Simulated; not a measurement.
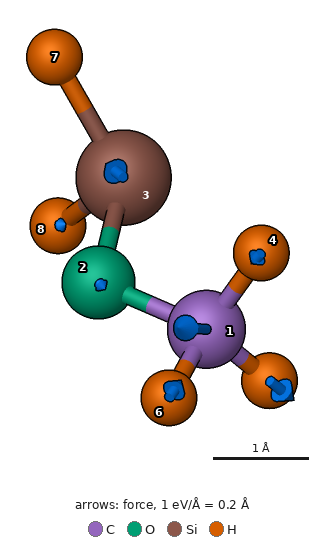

Starting geometry of CH$_{5}$OSi (multiplicity 2) with the computed forces as blue arrows. A ball-and-stick model, seen from a free direction.

The run was meant to prepare an end point of a later path (inversion) calculation, from a guessed geometry; whether the relaxed structure still is that end point isn't judged here.

Method: UKS B3LYP/def2-SVPD.

Input
```yaml
crystal:
  periodic: [false, false, false]
  atoms:
    - { symbol: C, position_ang: [-0.299, 0.8959, 0.3206] }
    - { symbol: O, position_ang: [-0.9386, -0.3334, 0.0782] }
    - { symbol: Si, position_ang: [0.0143, -1.5735, -0.4422] }
    - { symbol: H, position_ang: [0.1688, 1.3568, -0.6123] }
    - { symbol: H, position_ang: [0.4075, 0.8859, 1.0861] }
    - { symbol: H, position_ang: [-1.1368, 1.6422, 0.632] }
    - { symbol: H, position_ang: [-0.478, -2.0656, -1.766] }
    - { symbol: H, position_ang: [-0.20842, -2.77108, 0.49698] }
magnetization:
  spin_polarized: true
  initial_magnetization: 1
basis:
  gaussian: { orbitals: def2-SVPD }
hamiltonian:
  xc: b3lyp
relax:
  f_tol: 0.015
  max_steps: 40
output:
  orbitals: {}
```

Command:
```bash
dft run input.yaml --threads 2 --pin off --max-ram 3072MiB --backend cpu --events-out ev --progress --plain --runs-dir out
```

> What follows when this structure is relaxed?

It isn't relaxed: the largest force vector, on C1, is 4.53 eV/Å. The final displacements have little in common with the starting forces (cosine between the two patterns 0.07). The atom that moves furthest after the best rigid fit is H7 (0.70 Å). By element the largest moves are H 0.70 Å, O 0.60 Å, Si 0.32 Å, C 0.05 Å. Near-neighbour distances that change, for instance: C1–H6 1.164 → 1.099 Å, C1–H5 1.042 → 1.103 Å, Si3–H8 1.538 → 1.493 Å, C1–H4 1.141 → 1.104 Å. Bond angles that change, for instance: C1–O2–Si3 116.7° → 126.0°, H7–Si3–H8 103.7° → 111.2°, O2–C1–H5 115.3° → 110.9°. Among other motions, groups turn about O2–Si3 by about 70°. After 15 accepted moves (17 points after the start) the energy has fallen by 9.14 kcal/mol. The largest force component goes from 3 to 0.01 eV/Å. The line search rejected the trial steps at points 6, 11 of the run, counted from 0.

Cost: the B3LYP/def2-SVPD relaxation behind this (8 atoms in its input) took 55 s (wall time) on 2 threads of Arm Neoverse V1, with a peak memory of 0.22 GiB. The host was shared, so the time is rough. The program was a development build.
